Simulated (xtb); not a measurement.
**Run report: C₂H₄FGa, frequency calculation (part 1 of 2)**

System: C₂H₄FGa, SMILES C=[C](F)[GaH2].
Method: GFN2-xTB (xtb 6.7.1 later snapshot).

The geometry was optimised with GFN2-xTB.

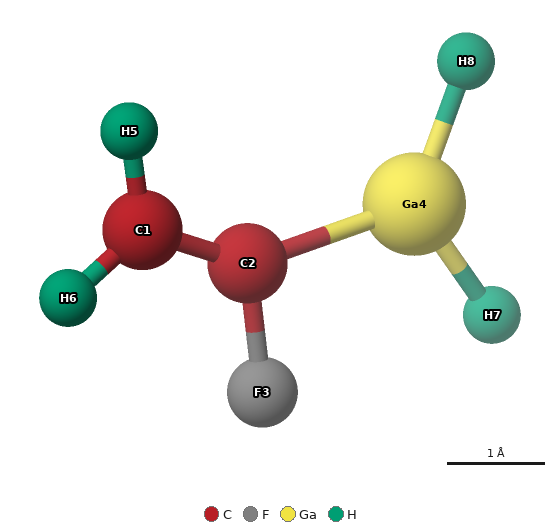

*The structure (ball-and-stick view, seen at a tilt; atoms are numbered from 1 in the order of the input). Sticks mark near contacts.*

## Results in brief

```json
{"quantity": "outcome", "value": "converged"}
{"quantity": "electrons treated", "value": "22"}
{"quantity": "total energy", "value": "−12.178804 hartree"}
{"quantity": "dispersion energy", "value": "−0.003684 hartree"}
{"quantity": "basis functions", "value": "26"}
{"quantity": "HOMO", "value": "−11.27 eV"}
{"quantity": "LUMO", "value": "−6.89 eV"}
{"quantity": "zero-point energy", "value": "0.042699 hartree"}
{"quantity": "dipole moment", "value": "1.72 D"}
{"quantity": "wavenumbers, lowest and highest", "value": "111 and 3117 cm⁻¹"}
{"quantity": "hardware", "value": "1 thread of Arm Neoverse V2, 128 GiB of memory available, shared host"}
{"quantity": "wall time", "value": "1.1 s"}
{"quantity": "peak memory", "value": "0.072 GiB"}
```

## The input (struc.tmol)
```
$coord
      2.197656996634      1.757350809596      1.117546235581  c
      0.307137187035      0.739393140782     -0.152935535266  c
     -0.781515136100      2.138073931924     -2.114584636195  f
     -1.956603532176     -2.268049294776     -0.558792015052  ga
      3.061356321894      0.710858276300      2.635053005439  h
      2.932382513888      3.616274398390      0.703242680018  h
     -3.921899804526     -1.949630442776     -2.734547085901  h
     -1.838514546648     -4.744289716702      1.105036248636  h
$end
```

## File detailed.inp
```
$chrg 0
$spin 0
$end
```

Launch command:
```bash
xtb struc.tmol --raman --hess --ptb -I detailed.inp > struc.out
```

## Log
```
* xtb version 6.7.1
   ID    Z sym.   atoms
    1    6 c      1, 2
    2    9 f      3
    3   31 ga     4
    4    1 h      5-8

           -------------------------------------------------
          |                Calculation Setup                |
           -------------------------------------------------

          program call               : xtb struc.tmol --raman --hess --ptb -I detailed.inp
          coordinate file            : struc.tmol
          omp threads                :                     1

           -------------------------------------------------
          |                 G F N 2 - x T B                 |
           -------------------------------------------------

      * Hamiltonian:
        H0-scaling (s, p, d)           1.850000    2.230000    2.230000
        zeta-weighting                 0.500000
      * Dispersion:
        s8                             2.700000
        a1                             0.520000
        a2                             5.000000
        s9                             5.000000
      * Repulsion:
        kExp                           1.500000    1.000000
        rExp                           1.000000
      * Coulomb:
        alpha                          2.000000
        third order                    shell-resolved
        anisotropic                    true
        a3                             3.000000
        a5                             4.000000
        cn-shift                       1.200000
        cn-exp                         4.000000
        max-rad                        5.000000

          ...................................................
          :                      SETUP                      :
          :.................................................:
          :  # basis functions                  26          :
          :  # atomic orbitals                  25          :
          :  # shells                           13          :
          :  # electrons                        22          :
          :  max. iterations                   250          :
          :  Hamiltonian                  GFN2-xTB          :
          :  restarted?                      false          :
          :  GBSA solvation                  false          :
          :  PC potential                    false          :
          :  electronic temp.          300.0000000     K    :
          :  accuracy                    1.0000000          :
          :  -> integral cutoff          0.2500000E+02      :
          :  -> integral neglect         0.1000000E-07      :
          :  -> SCF convergence          0.1000000E-05 Eh   :
          :  -> wf. convergence          0.1000000E-03 e    :
          :  Broyden damping             0.4000000          :
          :  net charge                          0          :
          :  unpaired electrons                  0          :
          ...................................................

 iter      E             dE          RMSdq      gap      omega  full diag
   1    -12.2271067 -0.122271E+02  0.163E+01    4.30       0.0  T
   2    -12.2722420 -0.451352E-01  0.993E+00    4.44       1.0  T
   3    -12.2145184  0.577235E-01  0.422E+00    4.18       1.0  T
   4    -12.2647738 -0.502554E-01  0.175E+00    4.54       1.0  T
   5    -12.2871973 -0.224235E-01  0.273E-01    4.35       1.0  T
   6    -12.2873504 -0.153098E-03  0.114E-01    4.38       1.0  T
   7    -12.2873507 -0.337470E-06  0.625E-02    4.38       1.0  T
   8    -12.2873523 -0.161499E-05  0.205E-02    4.38       1.7  T
   9    -12.2873527 -0.371870E-06  0.276E-03    4.38      12.8  T
  10    -12.2873527 -0.491650E-08  0.108E-03    4.38      32.8  T
  11    -12.2873527 -0.747706E-09  0.309E-04    4.38     114.5  T
  12    -12.2873527 -0.202380E-10  0.125E-04    4.38     282.8  T

   *** convergence criteria satisfied after 12 iterations ***

         #    Occupation            Energy/Eh            Energy/eV
      -------------------------------------------------------------
         1        2.0000           -0.8216877             -22.3593
       ...           ...                  ...                  ...
         5        2.0000           -0.5265513             -14.3282
         6        2.0000           -0.5234946             -14.2450
         7        2.0000           -0.5161310             -14.0446
         8        2.0000           -0.4838935             -13.1674
         9        2.0000           -0.4295792             -11.6894
        10        2.0000           -0.4286782             -11.6649
        11        2.0000           -0.4140843             -11.2678 (HOMO)
        12                         -0.2531374              -6.8882 (LUMO)
        13                         -0.2273076              -6.1854
        14                         -0.1766946              -4.8081
        15                         -0.1125992              -3.0640
        16                         -0.0583510              -1.5878
       ...                                ...                  ...
        25                          1.2017041              32.7000
      -------------------------------------------------------------
                  HL-Gap            0.1609469 Eh            4.3796 eV
             Fermi-level           -0.3336109 Eh           -9.0780 eV

 SCC (total)                   0 d,  0 h,  0 min,  0.003 sec
 SCC setup                      ...        0 min,  0.000 sec (  1.868%)
 Dispersion                     ...        0 min,  0.000 sec (  0.873%)
 classical contributions        ...        0 min,  0.000 sec (  0.167%)
 integral evaluation            ...        0 min,  0.000 sec ( 14.310%)
 iterations                     ...        0 min,  0.002 sec ( 58.177%)
 molecular gradient             ...        0 min,  0.001 sec ( 22.888%)
 printout                       ...        0 min,  0.000 sec (  1.418%)

         :::::::::::::::::::::::::::::::::::::::::::::::::::::
         ::                     SUMMARY                     ::
         :::::::::::::::::::::::::::::::::::::::::::::::::::::
         :: total energy             -12.178804465901 Eh    ::
         :: gradient norm              0.000121142165 Eh/a0 ::
         :: HOMO-LUMO gap              4.379586946336 eV    ::
         ::.................................................::
         :: SCC energy               -12.287351596704 Eh    ::
         :: -> isotropic ES            0.021218462684 Eh    ::
         :: -> anisotropic ES          0.002045328287 Eh    ::
         :: -> anisotropic XC          0.000992191583 Eh    ::
         :: -> dispersion             -0.003684104201 Eh    ::
         :: repulsion energy           0.108547130803 Eh    ::
         :: add. restraining           0.000000000000 Eh    ::
         :: total charge              -0.000000000000 e     ::
         :::::::::::::::::::::::::::::::::::::::::::::::::::::

           -------------------------------------------------
          |                Numerical Hessian                |
           -------------------------------------------------
step length          :   0.00500
SCC accuracy         :   0.30000
Hessian scale factor :   1.00000
frozen atoms in %    :   0.00000    0
RMS gradient         :   0.00012
estimated CPU  time      0.00 min
Hessian matrix computed using GFN2-xTB.

           -------------------------------------------------
          |                      P T B                      |
           -------------------------------------------------

                              @@@ @

Calculating vibrational intensities using PTB ...
estimated CPU  time      0.02 min
... done.

writing file <hessian>, containing the non-mass-weighted Hessian matrix in atomic units (Eₕ/Bohr²).

 projected vibrational frequencies (cm⁻¹)
eigval :       -0.00    -0.00    -0.00    -0.00     0.00     0.00
eigval :      111.11   139.88   209.11   293.42   414.08   432.97
eigval :      520.66   678.38   723.15   840.73   886.57  1048.12
eigval :     1349.87  1579.68  1659.65  1672.67  3065.82  3116.79
           -------------------------------------------------
          |                Property Printout                |
           -------------------------------------------------

    * Orbital Energies and Occupations

         #    Occupation            Energy/Eh            Energy/eV
      -------------------------------------------------------------
         1        2.0000           -0.8216878             -22.3593
         2        2.0000           -0.6392079             -17.3937
         3        2.0000           -0.5896980             -16.0465
         4        2.0000           -0.5656578             -15.3923
         5        2.0000           -0.5265510             -14.3282
         6        2.0000           -0.5234947             -14.2450
         7        2.0000           -0.5161310             -14.0446
         8        2.0000           -0.4838933             -13.1674
         9        2.0000           -0.4295790             -11.6894
        10        2.0000           -0.4286783             -11.6649
        11        2.0000           -0.4140842             -11.2678 (HOMO)
        12                         -0.2531372              -6.8882 (LUMO)
        13                         -0.2273074              -6.1853
        14                         -0.1766944              -4.8081
        15                         -0.1125990              -3.0640
        16                         -0.0583507              -1.5878
        17                         -0.0034124              -0.0929
        18                          0.0049520               0.1348
        19                          0.0228412               0.6215
        20                          0.1603884               4.3644
        21                          0.3182738               8.6607
        22                          0.4280212              11.6471
       ...                                ...                  ...
        25                          1.2017042              32.7000
      -------------------------------------------------------------
                  HL-Gap            0.1609470 Eh            4.3796 eV
             Fermi-level           -0.3336107 Eh           -9.0780 eV
```
